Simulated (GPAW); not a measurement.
# Be₂B: crystal density minus free atoms

Be₂B, cubic, space group Fm3̄m (No. 225); a = 4.582 Å. Plotted is the density by PBE in GPAW (a 550 eV cutoff and 9 × 9 × 9 k-points) minus the superposed densities of free spherical atoms, in a plane that holds the shortest B–Be distance. The cell and the atoms were relaxed with PBE first. Red marks more electrons than in the free atoms, blue fewer; grey discs hide the 0.65 Å about each nucleus in or near the plane.

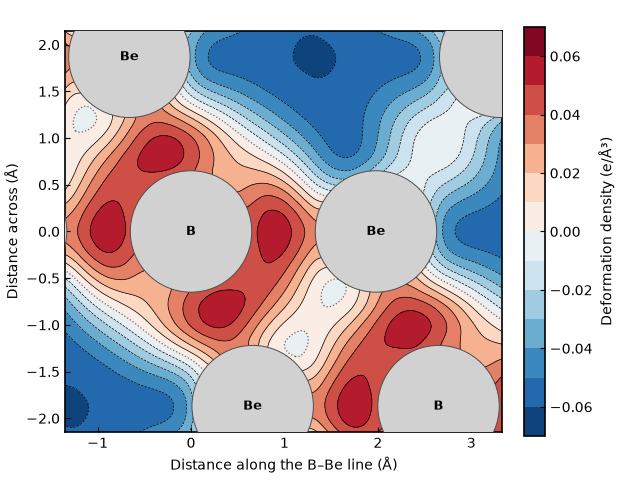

B and Be are 1.98 Å apart, and the deformation density between them is highest about halfway, at 0.060 e/Å³. Counted over the region closer to an atom than to any other, the charges are B −0.22 e and Be +0.11 e (positive where electrons were lost). Charges counted in this way are much smaller than oxidation numbers. The structure is taken as given: this run doesn't tell whether it is the form that the compound takes at room conditions.

Unless a measurement is named, the values are calculated.

The run (GPAW, SCF and density, PBE, Be2B, 3 atoms, k-mesh 9×9×9, cutoff 550 eV) took 17 s on 1 thread of Intel Xeon at 2.80GHz (Skylake/Cascade Lake), shared host.
